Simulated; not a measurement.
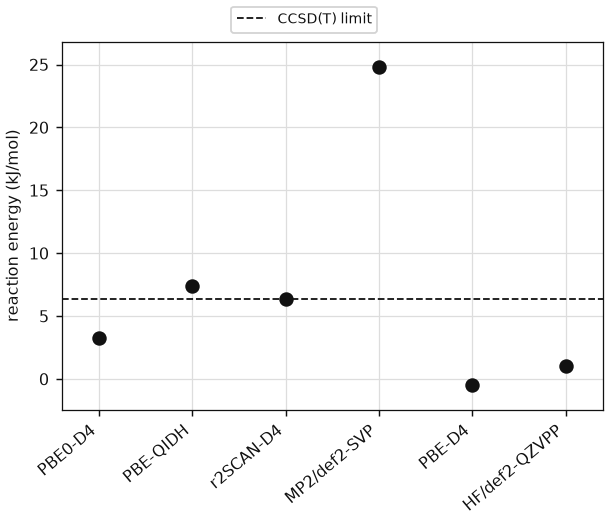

Electronic reaction energy of CH₄AlFS (FC[S][AlH2]) + HI (I) → CH₂FI (FCI) + AlH₃S ([AlH2][SH]) (SMILES in brackets) at several levels (functionals in def2-TZVPP unless a basis is named), isolated molecules at PBE0-D4 triple-zeta geometries, minima by their frequencies, no zero-point or thermal terms. The line is frozen-core CCSD(T) at the basis limit (MP2 extrapolated from triple and quadruple zeta, plus CCSD(T) less MP2 in a smaller set). PBE-QIDH holds a correlation term that converges slowly with the basis, so part of the distance to the limit is basis error. No dispersion term is added to PBE-QIDH. The distance of MP2/def2-SVP to the limit includes basis error. Core potentials past Kr.

Question: Which level comes closest to the line (CCSD(T) limit), and which misses most?

Answer: Closest r2SCAN-D4 (6.3 kJ/mol), against 6.3 kJ/mol; farthest MP2/def2-SVP (24.8 kJ/mol).

Question: What do zero-point energy and temperature add?

Answer: Zero-point change 3.9 kJ/mol; at 298.15 K and 1 bar the CCSD(T) limit plus thermal terms gives an enthalpy of reaction of 9.0 and a free energy of 1.1 kJ/mol (harmonic PBE0-D4 modes, ideal gas).

Caveats: outer-core shells are correlated without core-valence functions, which makes the correlated values less sure; spin-orbit coupling is left out, and with I it can shift these values; one conformer of each flexible molecule.
